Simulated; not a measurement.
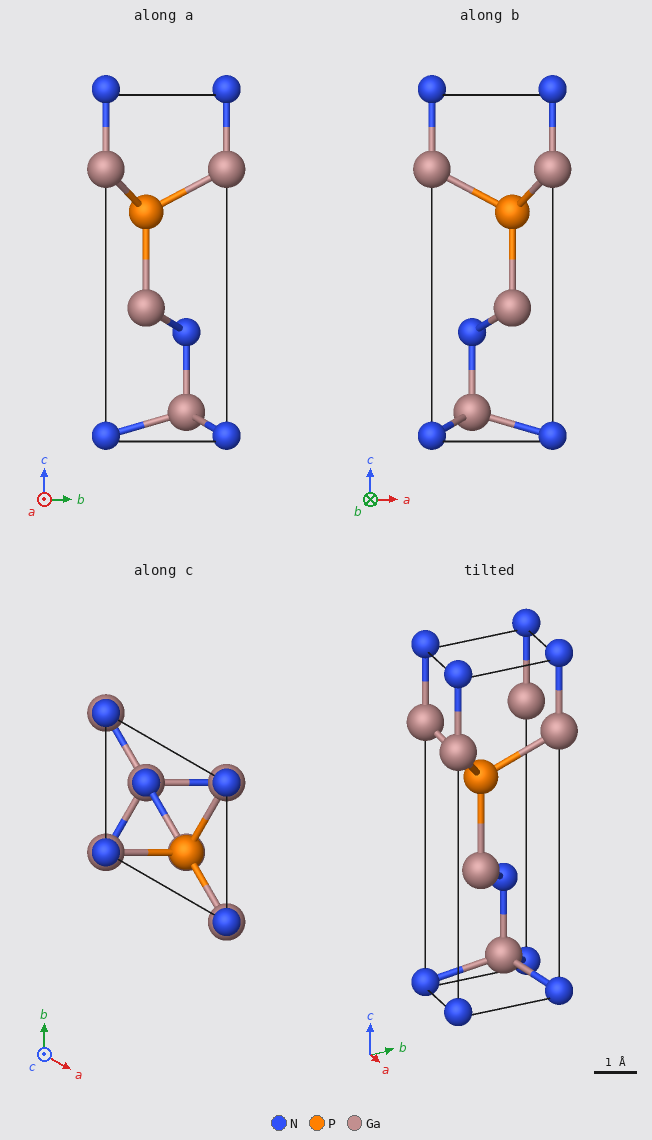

The figure gives a ball-and-stick picture of the atoms, viewed along the a axis, along the b axis, along the c axis and slightly off an axis. The lines enclose the conventional unit cell; boundary atoms appear with their images.

Lattice parameters: a = 3.396 Å, b = 3.396 Å, c = 8.445 Å, α = 90.00°, β = 90.00°, γ = 120.00°. Put a along x and b in the xy plane.

### Reconstruct the structure as a POSCAR file, with free fractional coordinates to two decimals.

```
N P Ga
1.0
     3.396    0.000    0.000
    -1.698    2.941    0.000
     0.000    0.000    8.445
N P Ga
2 1 3
Direct
  0.00 0.00 0.02
  0.3333 0.6667 0.32
  0.6667 0.3333 0.66
  0.3333 0.6667 0.08
  0.6667 0.3333 0.39
  0.00 0.00 0.79
```

It derives from a structure type filled with these elements by a generator (whether the compound takes this form wasn't checked). Earlier steps of the study, as a rule a relaxation of our own, may have changed the cell and positions, so they can lie some per cent off the listed ones. The program was used for an electronic-structure calculation on it.
